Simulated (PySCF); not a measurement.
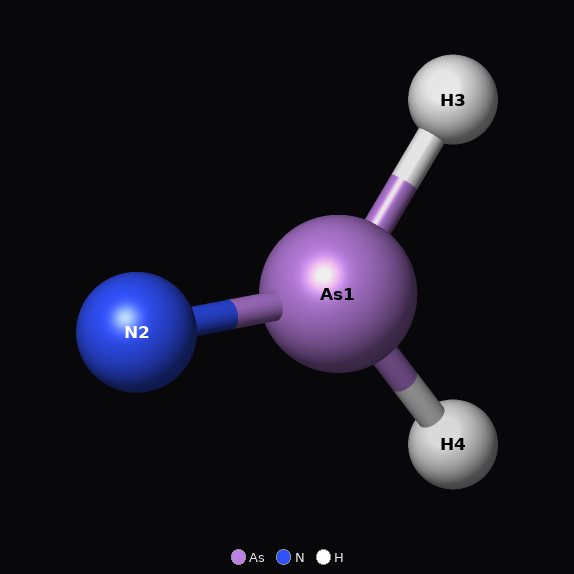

The atoms are numbered. Computed geometry: PBE0/def2-TZVP optimisation.

Which atoms are bonded, and how long are the bonds?

```csv
bond,length (Å)
As1–N2,1.638
As1–H3,1.521
As1–H4,1.521
```

Run time: the calculation behind this (4 atoms in its input) took 12 s of wall time on 4 threads (processor not recorded).
